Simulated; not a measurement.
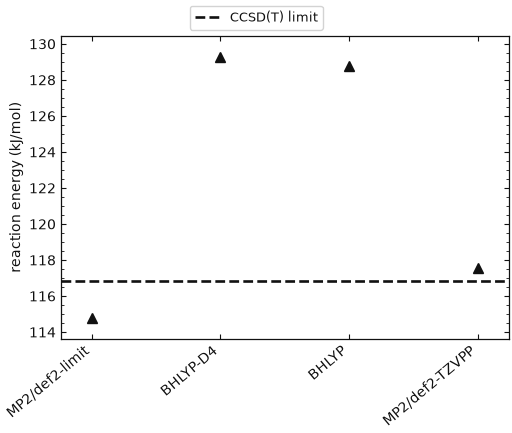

Electronic reaction energy of CH₇BOSi (BO[SiH2]C) + AsH₃ ([AsH3]) → BAsH₄ (B[AsH2]) + CH₆OSi (C[SiH2]O) (SMILES in brackets) at several levels (functionals in def2-TZVPP unless a basis is named), isolated molecules at PBE0-D4 triple-zeta geometries, minima by their frequencies, no zero-point or thermal terms. The line is frozen-core CCSD(T) at the basis limit (MP2 extrapolated from triple and quadruple zeta, plus CCSD(T) less MP2 in a smaller set). No dispersion term is added to BHLYP. The distance of MP2/def2-TZVPP to the limit includes basis error.

What do zero-point energy and temperature add?

Answer. Zero-point change 4.1 kJ/mol; at 298.15 K and 1 bar the CCSD(T) limit plus thermal terms gives an enthalpy of reaction of 120.2 and a free energy of 116.9 kJ/mol (harmonic PBE0-D4 modes, ideal gas).

Give the values.

Answer.
```tsv
level	kJ/mol	less CCSD(T) limit
MP2/def2-limit	114.8	−2.1
BHLYP-D4	129.3	12.5
BHLYP	128.8	12.0
MP2/def2-TZVPP	117.5	0.7
CCSD(T) limit	116.8	0.0
```

Known limits of this run: no scalar relativity up to krypton; outer-core shells are correlated without core-valence functions, which makes the correlated values less sure; one conformer of each flexible molecule.
